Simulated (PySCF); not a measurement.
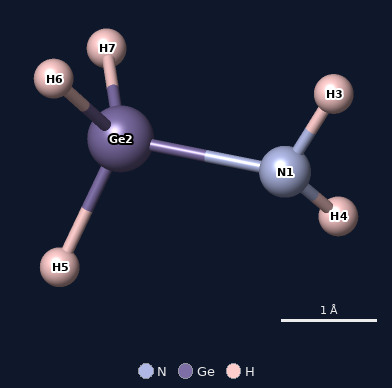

Fig. 1: The structure as given in the input (ball-and-stick view, seen at a tilt; atoms are numbered from 1 in the order of the input). Sticks mark near contacts. Bond lengths as drawn: Ge–H 1.54 to 1.55 Å, Ge–N 1.84 Å and H–N 1.02 Å.

## GeNH5: one change and its effect

System: GeNH5, SMILES [NH2][GeH3].
Method of run 1: TDDFT PBE0/6-31G*, vertical, gas phase, core orbitals frozen in the response (PySCF 2.14.0).

The geometry comes from this level: PBE0-D3(BJ)/def2-SVP. Text and figures count atoms from 1; the logs count them from 0 in places.

**Input, run 1**
```
{"job": {"kind": "uv", "xc": "PBE0", "basis": "6-31G*"}, "charge": 0, "multiplicity": 1}
N      0.932905    -0.168766     0.278823
Ge    -0.879281     0.018389     0.039357
H      1.496292     0.433560    -0.315665
H      1.273760    -1.121147     0.178125
H     -1.566253    -0.890404     1.073139
H     -1.214559     1.496162     0.305289
H     -1.398608    -0.359955    -1.371686
```

The first line tells a small driver script what to run in PySCF; the rest is the geometry in Å.

Launched with:
```bash
OMP_NUM_THREADS=1 python <driver script> task.json out
```

Hardware: 1 CPU thread, shared host.

**Output (run 1)**
```
coarse grid: 24896 points
cycle   1  E = -2134.0869310277  dE = -6.614e-01  |g| = 5.022e-01  |ddm| = 2.238e+00
cycle   2  E = -2134.0427539801  dE =  4.418e-02  |g| = 6.754e-01  |ddm| = 8.121e-01
cycle   3  E = -2134.1273384462  dE = -8.458e-02  |g| = 6.189e-02  |ddm| = 5.436e-01
cycle   4  E = -2134.1281432014  dE = -8.048e-04  |g| = 1.646e-02  |ddm| = 5.751e-02
cycle   5  E = -2134.1281764416  dE = -3.324e-05  |g| = 2.458e-03  |ddm| = 1.161e-02
cycle   6  E = -2134.1281776936  dE = -1.252e-06  |g| = 2.781e-04  |ddm| = 2.935e-03
final grid: 50896 points
cycle   7  E = -2134.1281495599  dE = -6.881e-09  |g| = 3.023e-04  |ddm| = 6.897e-04
cycle   8  E = -2134.1281495503  dE =  9.662e-09  |g| = 3.911e-04  |ddm| = 5.768e-04
cycle   9  E = -2134.1281495776  dE = -2.735e-08  |g| = 3.834e-05  |ddm| = 2.959e-04
cycle  10  E = -2134.1281495779  dE = -2.997e-10  |g| = 8.708e-06  |ddm| = 3.839e-05
converged SCF energy = -2134.1281495779

Static polarisability (au): isotropic 32.176, principal 29.842 31.563 35.125

Singlet excitations
state   eV       nm        f      main configurations
  1   6.2061    199.8   0.03619   H->L 0.98
  2   7.9674    155.6   0.00032   H->L+1 0.99
  3   8.1872    151.4   0.01369   H->L+2 0.96
  4   8.6976    142.5   0.00292   H-1->L 0.99
  5   8.7605    141.5   0.00231   H-2->L 0.65, H->L+3 0.23, H->L+4 0.10
  6   8.8820    139.6   0.02629   H->L+3 0.52, H->L+4 0.34
  7   9.1458    135.6   0.07534   H->L+4 0.51, H-2->L 0.28, H->L+3 0.14
  8   9.2481    134.1   0.00987   H->L+5 0.97
  9  10.1212    122.5   0.26106   H-3->L 0.84
 10  10.4002    119.2   0.01674   H-2->L+1 0.59, H-1->L+2 0.33

Triplet excitations (Tamm-Dancoff, eV): 5.6324 7.7062 7.7769 8.0163
```

The input of run 2 differs as follows (lines with − go, lines with + come):
```diff
-"basis": "6-31G*"
+"basis": "def2-SVP"
```

Predict how the results change.

The total energy of run 2 is 4.8 kcal/mol higher, which measures the change of settings and not a stability. The HOMO goes from −7.00 to −7.09 eV. The LUMO goes from 0.74 to 0.88 eV. The dipole moment goes from 1.30 to 1.23 D. The lowest excitation goes from 6.21 to 6.40 eV. The strongest computed line goes from 10.12 to 10.21 eV (the strongest in each run, whichever transition that is). The number of SCF iterations is the same. The basis functions go from 56 to 71.

**Output (run 2)**
```
coarse grid: 24896 points
cycle   1  E = -2134.0795606944  dE = -6.794e-01  |g| = 4.965e-01  |ddm| = 2.382e+00
cycle   2  E = -2134.0359931084  dE =  4.357e-02  |g| = 6.665e-01  |ddm| = 8.878e-01
cycle   3  E = -2134.1196503713  dE = -8.366e-02  |g| = 6.388e-02  |ddm| = 5.945e-01
cycle   4  E = -2134.1205248565  dE = -8.745e-04  |g| = 1.627e-02  |ddm| = 6.336e-02
cycle   5  E = -2134.1205595480  dE = -3.469e-05  |g| = 2.302e-03  |ddm| = 1.285e-02
cycle   6  E = -2134.1205608089  dE = -1.261e-06  |g| = 2.728e-04  |ddm| = 3.065e-03
final grid: 50896 points
cycle   7  E = -2134.1205278806  dE = -8.906e-09  |g| = 2.607e-04  |ddm| = 6.686e-04
cycle   8  E = -2134.1205278760  dE =  4.611e-09  |g| = 3.220e-04  |ddm| = 5.197e-04
cycle   9  E = -2134.1205278938  dE = -1.777e-08  |g| = 3.274e-05  |ddm| = 2.654e-04
cycle  10  E = -2134.1205278940  dE = -2.356e-10  |g| = 8.880e-06  |ddm| = 3.475e-05
converged SCF energy = -2134.1205278940

Static polarisability (au): isotropic 34.850, principal 32.779 34.654 37.116

Singlet excitations
state   eV       nm        f      main configurations
  1   6.3980    193.8   0.02245   H->L 0.98
  2   7.7476    160.0   0.00352   H->L+1 0.99
  3   8.0805    153.4   0.03034   H->L+2 0.86, H->L+3 0.12
  4   8.5910    144.3   0.01219   H->L+4 0.93
  5   8.6441    143.4   0.06263   H->L+3 0.72, H-2->L 0.12, H->L+2 0.10
  6   8.8390    140.3   0.01144   H-1->L 0.97
  7   9.0338    137.2   0.00706   H->L+5 0.98
  8   9.1144    136.0   0.10455   H-2->L 0.82, H->L+3 0.09
  9  10.1380    122.3   0.00227   H-2->L+1 0.66, H-1->L+3 0.31
 10  10.2075    121.5   0.17394   H-3->L 0.70, H-1->L+1 0.17

Triplet excitations (Tamm-Dancoff, eV): 5.8222 7.3856 7.5414 7.8149
```

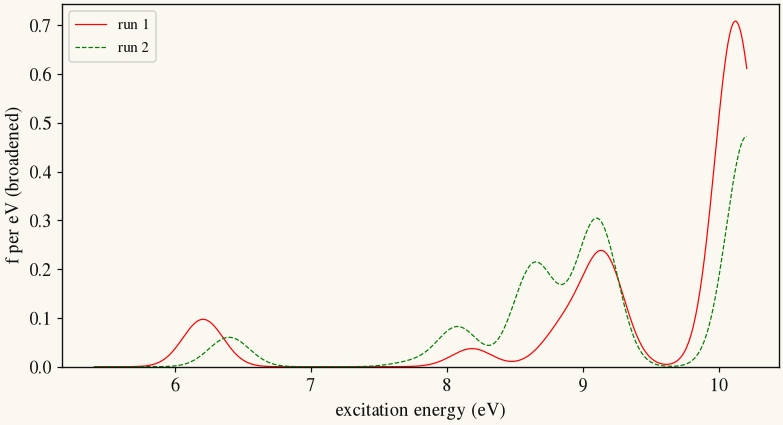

Fig. 2: Absorption of the two runs from their computed states, each broadened by a Gaussian of 0.35 eV full width; the range ends where the shorter list of states ends.

**The two runs side by side**

| quantity | run 1 | run 2 |
| --- | --- | --- |
| outcome | converged | converged |
| total energy (hartree) | −2134.128150 | −2134.120528 |
| HOMO (eV) | −7.00 | −7.09 |
| LUMO (eV) | 0.74 | 0.88 |
| dipole moment (D) | 1.30 | 1.23 |
| lowest excitation (eV) | 6.21 | 6.40 |
| SCF iterations | 10 | 10 |
| strongest computed line (eV) | 10.12 | 10.21 |
| basis functions | 56 | 71 |
| wall time (shared host) | 4.9 s | 6.1 s |

For both runs: Spin–orbit coupling is left out, which matters for the heavy atoms.

Hardware used for the timed runs behind this: one thread of Arm Neoverse N1. The machines were shared with other jobs.
